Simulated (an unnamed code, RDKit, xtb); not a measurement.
# C4H9FO2: which of the isomers drawn lies lowest?

A sample of isomers of C4H9FO2 is drawn. Aim: find which of them has the lowest free energy at 298.15 K, then its properties. The sample is small against all isomers, and the most stable one of this formula need not be in it.

Plan: many cheap relaxations first (GFN2-xTB), then density-functional screening, relaxation at PBE0-D3(BJ)/def2-SVP, vibrations (at GFN2-xTB) and a final energy. The numbers are computed, not measured.

## 1. Drawing up candidates

Isomers were taken from a list of plausible structures; this is a sample, not all of them. That gives 14 candidates.

| label | SMILES | spin |
| --- | --- | --- |
| c049 | C[C@H](O)COCF | singlet |
| c258 | CCO[C@H](F)OC | singlet |
| c266 | COC[C@H](F)OC | singlet |
| c355 | CO[C@H](F)CCO | singlet |
| c365 | COCCOCF | singlet |
| c375 | C[C@H](F)OCCO | singlet |
| c488 | COC[C@H](O)CF | singlet |
| c547 | CCO[C@H](F)CO | singlet |
| c667 | COCO[C@H](C)F | singlet |
| c678 | CCOCOCF | singlet |
| c702 | COC(CF)OC | singlet |
| c735 | CO[C@H](C)OCF | singlet |
| c904 | COC(C)(F)OC | singlet |
| c977 | COC[C@H](F)CO | singlet |

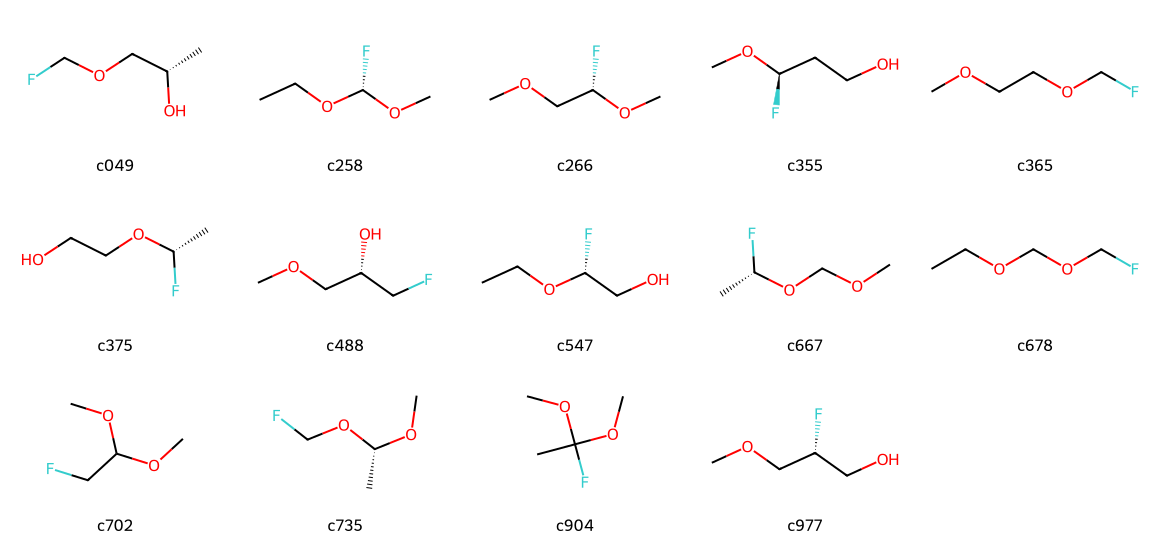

Structural formulas of the candidates.

Candidates are built by distance geometry, with a force field where one applies, in up to four conformers (letters a to d).

## 2. First filter: tight binding

All 53 starts are relaxed the same way. One of them, c365d (taken from a list of plausible isomers, embedded by distance geometry and MMFF94), in full:

Contents of start.xyz:

```xyz
16
c365d
C     -1.409780     1.385439    -0.375088
C      0.360089    -0.158323    -0.737080
C     -0.301903    -1.511806    -0.867302
C      1.674689    -2.904530    -0.830725
F      2.612337    -1.936458    -0.582002
O     -0.456035     0.869068    -1.285688
O      0.455552    -2.562596    -0.157487
H     -0.865226     1.822742     0.513823
H     -2.071196     0.547896     0.015522
H     -1.990003     2.092800    -0.813548
H      1.312814    -0.098354    -1.303159
H      0.688193     0.033817     0.338372
H     -1.256747    -1.521922    -0.455419
H     -0.369896    -1.792519    -1.911698
H      2.052940    -3.819616    -0.350149
H      1.574895    -3.110079    -1.913531
```

Started as:

```
$ xtb start.xyz --gfn 2 --opt
```

What it wrote, shortened:

```text
* xtb version 6.7.1
[...]
          :  # basis functions                  37          :
[...]
          :  # electrons                        44          :
[...]
          :  Hamiltonian                  GFN2-xTB          :
[...]
          :  net charge                          0          :
          :  unpaired electrons                  0          :
[...]
   *** convergence criteria satisfied after 10 iterations ***
[...]
   *** GEOMETRY OPTIMIZATION CONVERGED AFTER 14 ITERATIONS ***
[...]
   *** convergence criteria satisfied after 3 iterations ***
[...]
         ::                     SUMMARY                     ::
         :::::::::::::::::::::::::::::::::::::::::::::::::::::
         :: total energy             -26.004688700204 Eh    ::
         :: gradient norm              0.000726214942 Eh/a0 ::
         :: HOMO-LUMO gap             10.630039932348 eV    ::
         ::.................................................::
         :: SCC energy               -26.202084430960 Eh    ::
         :: -> isotropic ES            0.048644588264 Eh    ::
         :: -> anisotropic ES          0.001458656850 Eh    ::
         :: -> anisotropic XC         -0.004129875342 Eh    ::
         :: -> dispersion             -0.008301764478 Eh    ::
         :: repulsion energy           0.197395730756 Eh    ::
         :: add. restraining           0.000000000000 Eh    ::
         :: total charge               0.000000000000 e     ::
         :::::::::::::::::::::::::::::::::::::::::::::::::::::
[...]
        22        2.0000           -0.4050917             -11.0231 (HOMO)
        23                         -0.0144450              -0.3931 (LUMO)
[...]
     #   Z          covCN         q      C6AA      α(0)
     1   6          3.646     0.037    20.288     6.473
     2   6          3.695     0.069    19.584     6.331
     3   6          3.697     0.066    19.640     6.339
     4   6          3.508     0.243    18.082     6.293
     5   9          0.783    -0.261    11.885     4.072
     6   8          1.701    -0.312    19.206     5.917
     7   8          1.702    -0.295    18.902     5.870
     8   1          0.924     0.035     2.519     2.482
     9   1          0.924     0.029     2.604     2.523
    10   1          0.925     0.063     2.165     2.301
    11   1          0.924     0.067     2.115     2.274
    12   1          0.923     0.042     2.426     2.436
    13   1          0.924     0.064     2.150     2.293
    14   1          0.923     0.039     2.462     2.454
[...]
     #   Z sym  total        # sym  WBO       # sym  WBO       # sym  WBO
 ---------------------------------------------------------------------------
     1   6      3.952 --     6      0.995    10      0.979     9      0.977
                             8      0.977
     2   6      3.953 --     6      0.994     3      0.981    11      0.968
                            12      0.966
     3   6      3.936 --     2      0.981    14      0.969    13      0.968
                             7      0.963
     4   6      3.893 --     7      1.047    15      0.958    16      0.955
                             5      0.913
     5   9      0.999 --     4      0.913
     6   8      2.080 --     1      0.995     2      0.994
     7   8      2.133 --     4      1.047     3      0.963
     8   1      0.999 --     1      0.977
     9   1      0.999 --     1      0.977
[...]
molecular dipole:
                 x           y           z       tot (Debye)
 q only:       -0.657      -0.276      -0.031
   full:       -0.704      -0.423      -0.032       2.089
molecular quadrupole (traceless):
[...]
          | TOTAL ENERGY              -26.004688700204 Eh   |
          | GRADIENT NORM               0.000726214942 Eh/α |
          | HOMO-LUMO GAP              10.630039932348 eV   |
           -------------------------------------------------
[...]
```

## 3. The minima found

53 of the 53 relaxations converged. 53 distinct structures remain, the lowest 22 here:

| label | start | SMILES after | spin | energy (kcal/mol) |
| --- | --- | --- | --- | --- |
| c904a | drawn | COC(C)(F)OC | singlet | 0.0 |
| c904b | drawn | COC(C)(F)OC | singlet | 1.5 |
| c904d | drawn | COC(C)(F)OC | singlet | 5.0 |
| c667a | drawn | COCO[C@H](C)F | singlet | 5.0 |
| c904c | drawn | COC(C)(F)OC | singlet | 5.1 |
| c258b | drawn | CCO[C@H](F)OC | singlet | 5.9 |
| c258c | drawn | CCO[C@H](F)OC | singlet | 6.4 |
| c258a | drawn | CCO[C@H](F)OC | singlet | 6.7 |
| c678a | drawn | CCOCOCF | singlet | 7.7 |
| c667c | drawn | COCO[C@H](C)F | singlet | 7.9 |
| c667b | drawn | COCO[C@H](C)F | singlet | 8.3 |
| c375c | drawn | C[C@H](F)OCCO | singlet | 8.3 |
| c667d | drawn | COCO[C@H](C)F | singlet | 8.4 |
| c375a | drawn | C[C@H](F)OCCO | singlet | 8.4 |
| c375b | drawn | C[C@H](F)OCCO | singlet | 8.4 |
| c735a | drawn | CO[C@H](C)OCF | singlet | 8.8 |
| c735c | drawn | CO[C@H](C)OCF | singlet | 8.8 |
| c735b | drawn | CO[C@H](C)OCF | singlet | 8.8 |
| c049b | drawn | C[C@H](O)COCF | singlet | 9.0 |
| c547a | drawn | CCO[C@H](F)CO | singlet | 9.0 |
| c049a | drawn | C[C@H](O)COCF | singlet | 9.3 |
| c547d | drawn | CCO[C@H](F)CO | singlet | 9.5 |

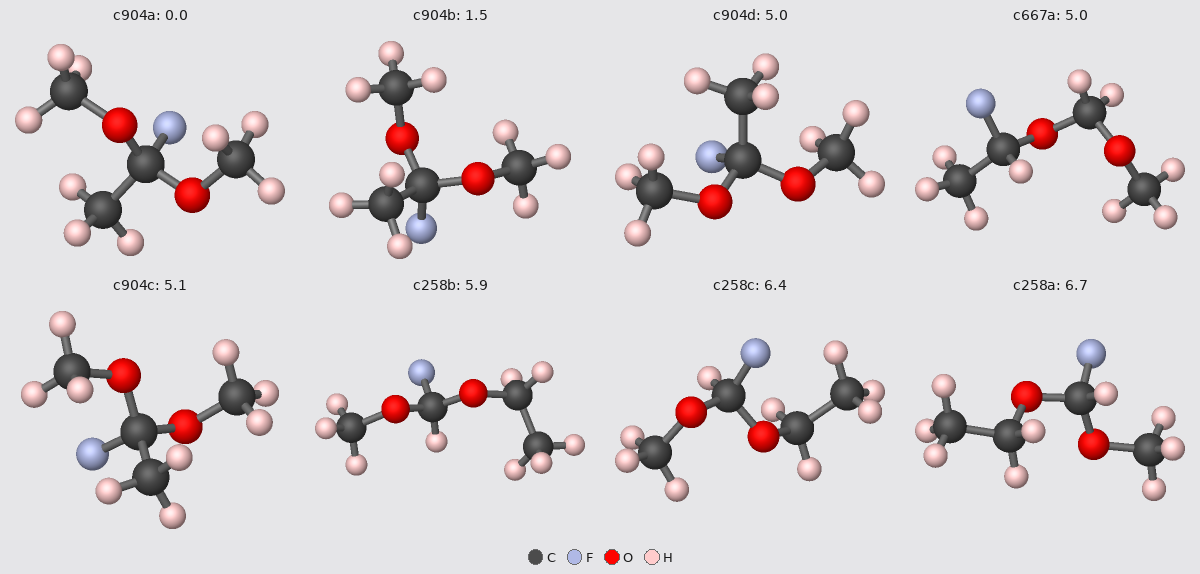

The 8 lowest minima that did not fall apart, with their GFN2-xTB energies in kcal/mol.

## 4. Single points on the low minima

A choice of the minima (the low ones first, few conformers of a pattern, up to a cap) and the lowest that fell apart get a single point at r2SCAN-D4/def2-SVP on the tight-binding geometry, and one at HF/STO-3G for comparison. The lowest singlets are also tried as triplets at the same geometry (label ending in t). Within 30 kcal/mol but not screened, among others: c904d, c904c, c258a, c667b, c667d, c375b, c735b, c355c, c049c, c355b and 27 more. The first, c904a:

Contents of input.yaml:

```yaml
crystal:
  periodic: [false, false, false]
  atoms:
    - {symbol: C, position_ang: [-0.817371, 0.479082, 2.018955]}
    - {symbol: C, position_ang: [-1.710113, 0.241085, -0.173049]}
    - {symbol: C, position_ang: [-3.167114, 0.371319, 0.257261]}
    - {symbol: C, position_ang: [-0.352899, -0.810028, -1.795076]}
    - {symbol: F, position_ang: [-1.271722, 1.541976, -0.531248]}
    - {symbol: O, position_ang: [-0.836316, -0.218948, 0.786848]}
    - {symbol: O, position_ang: [-1.654869, -0.548929, -1.277109]}
    - {symbol: H, position_ang: [-0.715031, 1.555055, 1.857830]}
    - {symbol: H, position_ang: [-1.716950, 0.274053, 2.605911]}
    - {symbol: H, position_ang: [0.056161, 0.105059, 2.548981]}
    - {symbol: H, position_ang: [-3.483160, -0.560979, 0.714835]}
    - {symbol: H, position_ang: [-3.761658, 0.559753, -0.631017]}
    - {symbol: H, position_ang: [-3.281808, 1.196739, 0.953124]}
    - {symbol: H, position_ang: [-0.517519, -1.365502, -2.714752]}
    - {symbol: H, position_ang: [0.168003, 0.125573, -2.009277]}
    - {symbol: H, position_ang: [0.230195, -1.404785, -1.090436]}
basis:
  gaussian:
    orbitals: def2-SVP
hamiltonian:
  xc: r2scan
  dispersion: d4
scf:
  lower_state_search: "off"
```

Started as:

```
$ dft run input.yaml --threads 4 --pin off --max-ram 7830MiB --events-out events.jsonl --progress --plain --runs-dir runs
```

What it wrote, shortened:

```text
Warning: RAYON_NUM_THREADS=4 ignored (pool sized by the plan → 4); use --threads N
Functional definition: r2SCAN
  name "r2SCAN"
[...]
1588 factors; their error is unknown
[...]
mean field -11091.44544064 eV, -407.6031018918 hartree, gradient 4.2e-6 eV, S^2 0.000000; 0 other end points of the search recorded, 0 dependent functions left out
reference -11091.44545165 eV, -407.6031022965 hartree; 29, 29 occupied and 114, 114 virtual orbitals, 1588 factors
Total energy: -11091.52929701 eV, -407.6061835566 hartree
Checks for a lower state left out: stability, starts, cluster_reference, orbital_swaps, neighbouring_geometries, increment
```

Run time: 2.3 s. Hardware: 4 threads of Arm Neoverse V1, shared host; peak memory 0.17 GiB.

Relative energies in kcal/mol, each column from its lowest structure that stays in one piece:

| label | SMILES | spin | GFN2-xTB | HF/STO-3G | r2SCAN-D4/def2-SVP |
| --- | --- | --- | --- | --- | --- |
| c904a | COC(C)(F)OC | singlet | 0.0 | 2.4 | 0.0 |
| c904b | COC(C)(F)OC | singlet | 1.5 | 0.0 | 1.0 |
| c375a | C[C@H](F)OCCO | singlet | 8.4 | 11.5 | 3.4 |
| c375c | C[C@H](F)OCCO | singlet | 8.3 | 13.3 | 4.1 |
| c547a | CCO[C@H](F)CO | singlet | 9.0 | 12.4 | 4.2 |
| c049b | C[C@H](O)COCF | singlet | 9.0 | 15.7 | 5.3 |
| c547d | CCO[C@H](F)CO | singlet | 9.5 | 14.6 | 5.5 |
| c258c | CCO[C@H](F)OC | singlet | 6.4 | 5.6 | 5.5 |
| c258b | CCO[C@H](F)OC | singlet | 5.9 | 8.2 | 5.7 |
| c667a | COCO[C@H](C)F | singlet | 5.0 | 5.0 | 5.9 |
| c049a | C[C@H](O)COCF | singlet | 9.3 | 14.3 | 7.3 |
| c355d | CO[C@H](F)CCO | singlet | 9.9 | 14.7 | 7.6 |
| c667c | COCO[C@H](C)F | singlet | 7.9 | 8.3 | 9.0 |
| c735c | CO[C@H](C)OCF | singlet | 8.8 | 10.0 | 9.1 |
| c735a | CO[C@H](C)OCF | singlet | 8.8 | 8.7 | 10.3 |
| c678a | CCOCOCF | singlet | 7.7 | 8.7 | 11.1 |
| c375at | C[C@H](F)OCCO | triplet | – | – | 176.6 |
| c904at | COC(C)(F)OC | triplet | – | – | 196.7 |

## 5. Relaxing the best candidates

6 candidates are relaxed at PBE0-D3(BJ)/def2-SVP (chosen among the lowest in one piece, one conformer a pattern). The first, c904a:

Changes to input.yaml since step 4:

```diff
@@ -22,6 +22,10 @@
     orbitals: def2-SVP
+magnetization:
+  spin_polarized: false
 hamiltonian:
-  xc: r2scan
-  dispersion: d4
+  xc: pbe0
+  dispersion: d3bj
 scf:
-  lower_state_search: "off"
+  lower_state_search: off
+relax:
+  f_tol: 0.006
```

Started as:

```
$ dft run input.yaml --threads 4 --pin off --max-ram 7830MiB --events-out events.jsonl --progress --plain --runs-dir runs
```

What it wrote, shortened:

```text
Warning: RAYON_NUM_THREADS=4 ignored (pool sized by the plan → 4); use --threads N
[...]
Functional definition: PBE0
  name "PBE0"
[...]
1587 factors; integrals over basis functions are off by at most 3.1e-4 eV
[...]
mean field -11085.30763919 eV, -407.3775418490 hartree, gradient 4.3e-6 eV, S^2 0.000000; 0 other end points of the search recorded, 0 dependent functions left out
[...]
reference -11085.30766916 eV, -407.3775429501 hartree; 29, 29 occupied and 114, 114 virtual orbitals, 1587 factors
relax step   1: F+E_penalty+E_count = -11085.56838582 eV  Δ(F+E_penalty+E_count) = +0.000e0 eV  max|allowed force component| = 8.937e-1 eV/Å  Δτ_max = 0.0000 Å  (16 SCF iters, accepted)
[...]
relax step   3: F+E_penalty+E_count = -11085.61472515 eV  Δ(F+E_penalty+E_count) = -1.161e-2 eV  max|allowed force component| = 1.275e-1 eV/Å  Δτ_max = 0.0593 Å  (19 SCF iters, accepted)
[...]
Atom 7 at    -0.521866     1.552292     1.763586 Å, force    -0.000230    -0.000074     0.000528 eV/Å
Atom 8 at    -1.678111     0.466503     2.606693 Å, force     0.000034     0.000562     0.000201 eV/Å
Atom 9 at     0.057169     0.052539     2.550714 Å, force    -0.000352     0.000293    -0.000070 eV/Å
Atom 10 at    -3.562015    -0.651299     0.546853 Å, force    -0.000336    -0.000930     0.000379 eV/Å
Atom 11 at    -3.786225     0.679535    -0.627636 Å, force    -0.000759    -0.000072    -0.000530 eV/Å
Atom 12 at    -3.328412     1.054180     1.055396 Å, force     0.000282     0.000104    -0.000150 eV/Å
Atom 13 at    -0.475195    -1.344069    -2.700018 Å, force     0.000069     0.000125     0.000193 eV/Å
Atom 14 at     0.169661     0.151646    -1.953057 Å, force     0.000139    -0.000258    -0.000172 eV/Å
Atom 15 at     0.239775    -1.399265    -1.053923 Å, force     0.000190     0.000082    -0.000252 eV/Å
Dipole moment:     0.033296    -0.008140     0.260641 e Å
Checks for a lower state left out: stability, starts, cluster_reference, orbital_swaps, neighbouring_geometries, increment
```

It took 20 s on 4 threads of Arm Neoverse V1, shared host; peak memory 0.35 GiB.

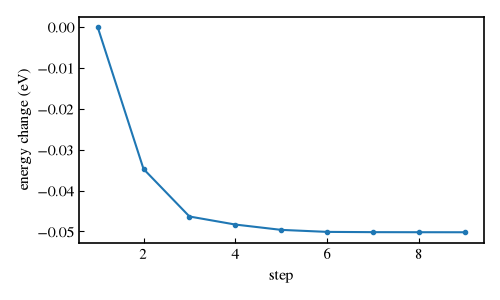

Energy along the run, all evaluated steps.

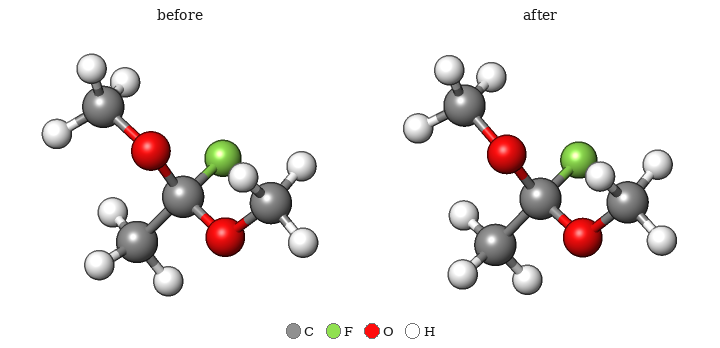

Before and after, at one scale.

After the run. Bond lengths: C2–C3 1.510 Å, C2–F5 1.393 Å, C1–O6 1.404 Å, C2–O6 1.378 Å, C2–O7 1.358 Å, C4–O7 1.412 Å, C1–H8 1.102 Å, C1–H9 1.104 Å, C1–H10 1.098 Å, C3–H11 1.098 Å, C3–H12 1.097 Å, C3–H13 1.097 Å, C4–H14 1.097 Å, C4–H15 1.101 Å, C4–H16 1.100 Å. Some angles: C3–C2–F5 107.8°, C3–C2–O6 115.0°, C3–C2–O7 108.7°, F5–C2–O6 107.3°, F5–C2–O7 109.2°, O6–C2–O7 108.6°, C1–O6–C2 117.7°, C2–O7–C4 116.2°, C2–C3–H11 109.4°, C2–C3–H12 108.8°.

## 6. The relaxed candidates

| label | spin | r2SCAN-D4/def2-SVP (kcal/mol) | PBE0-D3(BJ)/def2-SVP, relaxed (kcal/mol) | time |
| --- | --- | --- | --- | --- |
| c904a | singlet | 0.0 | 0.0 | 20 s |
| c375a | singlet | 3.4 | 1.9 | 17 s |
| c547a | singlet | 4.2 | 2.5 | 24 s |
| c049b | singlet | 5.3 | 3.2 | 20 s |
| c258c | singlet | 5.5 | 4.7 | 17 s |
| c667a | singlet | 5.9 | 5.3 | 18 s |

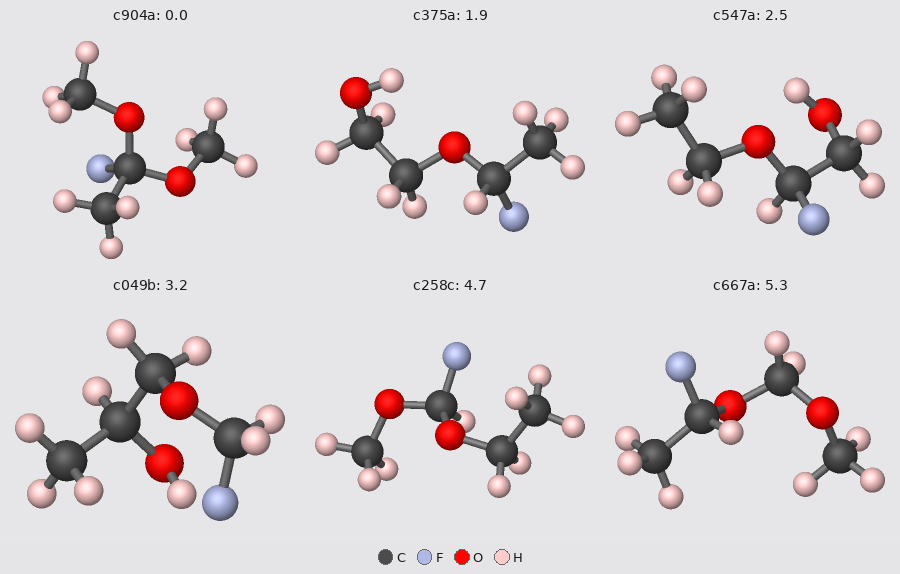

The relaxed structures, with energies at PBE0-D3(BJ)/def2-SVP in kcal/mol.

## 7. Are they minima? Harmonic frequencies

The lowest few in one piece go on as finalists (c667a drops out). In this search the thermal terms come from GFN2-xTB at its own nearest minimum. The first, c904a:

Contents of start.xyz:

```xyz
16
c904a
C     -0.767941     0.501051     1.982043
C     -1.749989     0.236105    -0.169772
C     -3.201121     0.337079     0.234665
C     -0.354793    -0.796613    -1.756790
F     -1.309926     1.515687    -0.499054
O     -0.906057    -0.250546     0.804818
O     -1.657125    -0.564302    -1.262737
H     -0.521866     1.552292     1.763586
H     -1.678111     0.466503     2.606693
H      0.057169     0.052539     2.550714
H     -3.562015    -0.651299     0.546853
H     -3.786225     0.679535    -0.627636
H     -3.328412     1.054180     1.055396
H     -0.475195    -1.344069    -2.700018
H      0.169661     0.151646    -1.953057
H      0.239775    -1.399265    -1.053923
```

Started as:

```
$ xtb start.xyz --gfn 2 --ohess tight
```

What it wrote, shortened:

```text
* xtb version 6.7.1
[...]
          :  # basis functions                  37          :
[...]
          :  # electrons                        44          :
[...]
          :  Hamiltonian                  GFN2-xTB          :
[...]
          :  net charge                          0          :
          :  unpaired electrons                  0          :
[...]
   *** convergence criteria satisfied after 10 iterations ***
[...]
   *** GEOMETRY OPTIMIZATION CONVERGED AFTER 12 ITERATIONS ***
[...]
   *** convergence criteria satisfied after 3 iterations ***
[...]
         ::                     SUMMARY                     ::
         :::::::::::::::::::::::::::::::::::::::::::::::::::::
         :: total energy             -26.029034886877 Eh    ::
         :: gradient norm              0.000216064975 Eh/a0 ::
         :: HOMO-LUMO gap             11.522152065896 eV    ::
         ::.................................................::
         :: SCC energy               -26.235521756556 Eh    ::
         :: -> isotropic ES            0.058862329770 Eh    ::
         :: -> anisotropic ES         -0.003273885625 Eh    ::
         :: -> anisotropic XC         -0.003070861517 Eh    ::
         :: -> dispersion             -0.008745873615 Eh    ::
         :: repulsion energy           0.206486869680 Eh    ::
         :: add. restraining           0.000000000000 Eh    ::
         :: total charge               0.000000000000 e     ::
         :::::::::::::::::::::::::::::::::::::::::::::::::::::
[...]
        22        2.0000           -0.4287101             -11.6658 (HOMO)
        23                         -0.0052788              -0.1436 (LUMO)
[...]
molecular dipole:
                 x           y           z       tot (Debye)
 q only:       -0.099      -0.307       0.534
   full:       -0.112      -0.227       0.655       1.785
molecular quadrupole (traceless):
[...]
          | TOTAL ENERGY              -26.029034886877 Eh   |
          | TOTAL ENTHALPY            -25.890998591331 Eh   |
          | TOTAL FREE ENERGY         -25.933703614528 Eh   |
          | GRADIENT NORM               0.000216113755 Eh/α |
[...]
```

## 8. Zero-point energy and free-energy terms

As xtb prints them, at 298.15 K, with its own treatment of low modes:

| label | SMILES | spin | lowest mode (cm⁻¹) | zero-point (kcal/mol) | G − E (kcal/mol) |
| --- | --- | --- | --- | --- | --- |
| c904a | COC(C)(F)OC | singlet | 100 | 80.5 | 59.8 |
| c375a | C[C@H](F)OCCO | singlet | 48 | 81.3 | 60.3 |
| c547a | CCO[C@H](F)CO | singlet | 57 | 81.3 | 60.2 |
| c049b | C[C@H](O)COCF | singlet | 71 | 81.8 | 61.3 |
| c258c | CCO[C@H](F)OC | singlet | 39 | 81.2 | 60.2 |

[end of part 1 of 2]
